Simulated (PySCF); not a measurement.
## NMR shielding calculation, with input and output: C₇H₁₈Si

System: C₇H₁₈Si.
Method: GIAO B3LYP/6-31G* NMR shielding, non-relativistic, gas phase (PySCF 2.14.0).

The geometry comes from this level: GFN2-xTB. Figures and captions count atoms from 1; the log counts them from 0 in places.

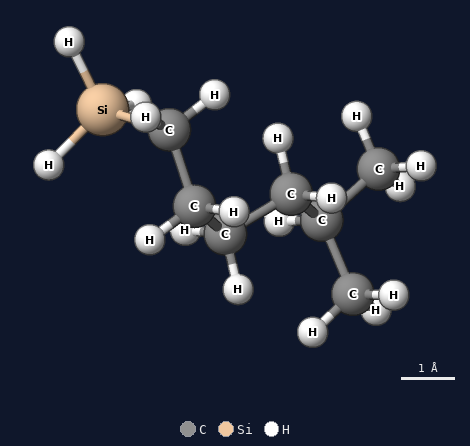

*The structure (ball-and-stick view, seen at a tilt).*

Bond lengths as drawn: C–C 1.53 Å, C–H 1.09 to 1.10 Å, C–Si 1.90 Å and H–Si 1.47 Å.

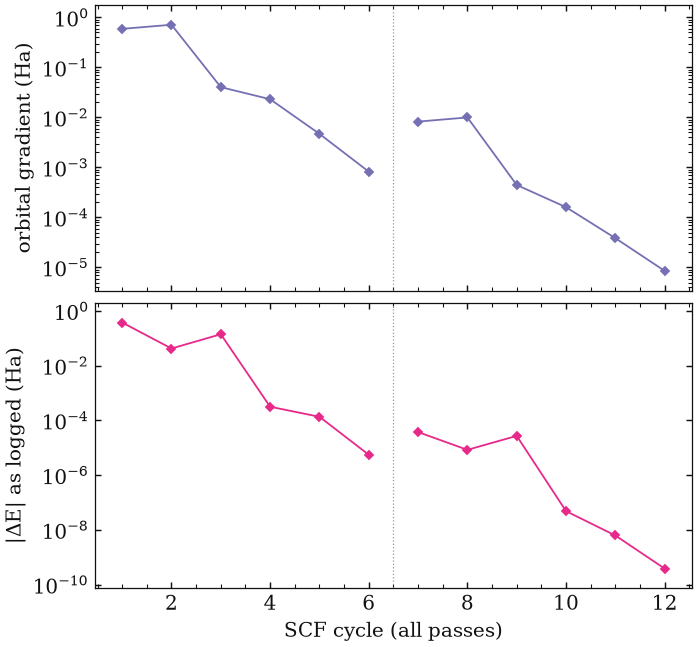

*Convergence of the self-consistent field: orbital gradient and size of the energy change against the SCF cycle. The dotted line marks the change from a coarse to the final integration grid.*

The first 6 cycles use a coarse grid, the final grid takes over at cycle 7, and the field converges after 12 cycles in all.

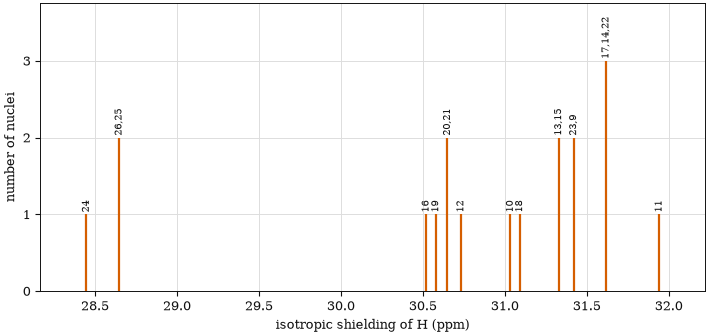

*Isotropic shieldings of the hydrogen nuclei in this fixed geometry, labelled by atom number; shielding grows to the right, so chemical shift grows to the left.*

The least shielded is H24 (28.4 ppm), the most shielded H11 (31.9 ppm).

These pictures come from the run below.

## The input
```
{"job": {"xc": "B3LYP", "basis": "6-31G*", "kind": "nmr", "pop": false}, "charge": 0, "multiplicity": 1}
C     -2.705268     1.073521     0.092923
C     -1.838754    -0.088745    -0.386591
C     -2.612509    -1.399716    -0.251177
C     -0.521210    -0.181277     0.391624
C      0.436612     0.973877     0.112630
C      1.758096     0.854510     0.870938
C      2.590211    -0.375608     0.510029
Si     2.993464    -0.558394    -1.340538
H     -3.649779     1.087873    -0.446847
H     -2.210677     2.027232    -0.070289
H     -2.919730     0.972157     1.155025
H     -1.602187     0.066113    -1.445814
H     -2.026925    -2.234791    -0.629711
H     -2.848772    -1.592480     0.793486
H     -3.544910    -1.354696    -0.809649
H     -0.031621    -1.117370     0.116813
H     -0.738701    -0.221215     1.462236
H      0.640802     1.021436    -0.959821
H     -0.034489     1.915632     0.402383
H      2.352026     1.749205     0.665036
H      1.548140     0.844442     1.945389
H      3.527717    -0.320846     1.068986
H      2.085487    -1.275523     0.865643
H      1.831703    -1.040513    -2.092430
H      4.076315    -1.534977    -1.483986
H      3.423913     0.732768    -1.882921
```

The first line tells a small driver script what to run in PySCF; the rest is the geometry in Å.

Command:
```bash
OMP_NUM_THREADS=1 python <driver script> task.json out
```

## The program's output
```
coarse grid: 20392 points
cycle   1  E = -567.0526665756  dE =  3.760e-01  |g| = 5.915e-01  |ddm| = 4.132e+00
cycle   2  E = -567.0104784258  dE =  4.219e-02  |g| = 7.134e-01  |ddm| = 1.416e+00
cycle   3  E = -567.1506746985  dE = -1.402e-01  |g| = 4.037e-02  |ddm| = 8.089e-01
cycle   4  E = -567.1509889771  dE = -3.143e-04  |g| = 2.313e-02  |ddm| = 6.749e-02
cycle   5  E = -567.1511239749  dE = -1.350e-04  |g| = 4.699e-03  |ddm| = 2.454e-02
cycle   6  E = -567.1511295078  dE = -5.533e-06  |g| = 8.235e-04  |ddm| = 5.418e-03
final grid: 187080 points
cycle   7  E = -567.0767004399  dE = -3.728e-05  |g| = 8.256e-03  |ddm| = 2.710e-02
cycle   8  E = -567.0766920834  dE =  8.357e-06  |g| = 9.998e-03  |ddm| = 1.943e-02
cycle   9  E = -567.0767191192  dE = -2.704e-05  |g| = 4.460e-04  |ddm| = 1.071e-02
cycle  10  E = -567.0767191672  dE = -4.806e-08  |g| = 1.604e-04  |ddm| = 6.625e-04
cycle  11  E = -567.0767191734  dE = -6.193e-09  |g| = 3.853e-05  |ddm| = 1.634e-04
cycle  12  E = -567.0767191738  dE = -3.811e-10  |g| = 8.542e-06  |ddm| = 4.929e-05
converged SCF energy = -567.0767191738

GIAO shielding tensors (ppm)
atom      isotropic    diamagn.    paramagn.     s11        s22        s33       span
  0 C      169.743     247.603     -77.860    156.148    163.617    189.464     33.316
  1 C      160.450     239.907     -79.457    152.245    161.011    168.095     15.850
  2 C      165.898     247.452     -81.554    146.197    161.200    190.296     44.099
  3 C      154.391     246.807     -92.416    136.452    152.528    174.192     37.740
  4 C      161.792     246.358     -84.566    150.412    163.900    171.064     20.652
  5 C      163.623     242.701     -79.078    157.174    164.708    168.988     11.814
  6 C      183.087     244.051     -60.964    174.138    180.980    194.144     20.006
  7 Si     457.518     881.388    -423.870    429.145    449.722    493.688     64.543
  8 H       31.420      30.293       1.127     27.337     29.270     37.653     10.316
  9 H       31.033      31.469      -0.435     25.856     31.125     36.120     10.264
 10 H       31.941      31.264       0.677     29.048     29.862     36.912      7.864
 11 H       30.731      32.196      -1.464     27.647     29.842     34.705      7.058
 12 H       31.319      31.078       0.241     26.988     30.117     36.851      9.863
 13 H       31.610      30.989       0.620     28.837     29.707     36.285      7.448
 14 H       31.337      30.161       1.176     27.156     29.168     37.687     10.531
 15 H       30.519      35.192      -4.672     24.583     31.455     35.520     10.938
 16 H       31.581      34.249      -2.668     27.755     32.567     34.421      6.666
 17 H       31.090      34.670      -3.580     26.958     31.932     34.379      7.421
 18 H       30.578      33.234      -2.656     24.627     32.026     35.082     10.455
 19 H       30.641      30.841      -0.200     25.812     29.930     36.181     10.369
 20 H       30.658      31.151      -0.493     26.003     29.974     35.999      9.996
 21 H       31.659      28.501       3.158     26.334     29.920     38.723     12.389
 22 H       31.419      31.418       0.001     27.062     31.214     35.981      8.919
 23 H       28.447      31.918      -3.471     24.403     28.722     32.216      7.813
 24 H       28.649      29.236      -0.587     25.410     26.208     34.328      8.918
 25 H       28.644      30.249      -1.605     25.486     26.819     33.628      8.142
```

## Key numbers

- outcome: converged
- total energy: −567.076719 hartree
- HOMO: −7.96 eV
- LUMO: 1.21 eV
- dipole moment: 0.69 D
- isotropic shielding, C: 154.4 to 183.1 ppm
- isotropic shielding, Si: 457.5 ppm
- isotropic shielding, H: 28.4 to 31.9 ppm
- hardware: 1 CPU thread, shared host
- wall time: 20 s
- peak memory: 0.84 GiB

Hardware used: one thread of Arm Neoverse V2. The machine was shared with other jobs.
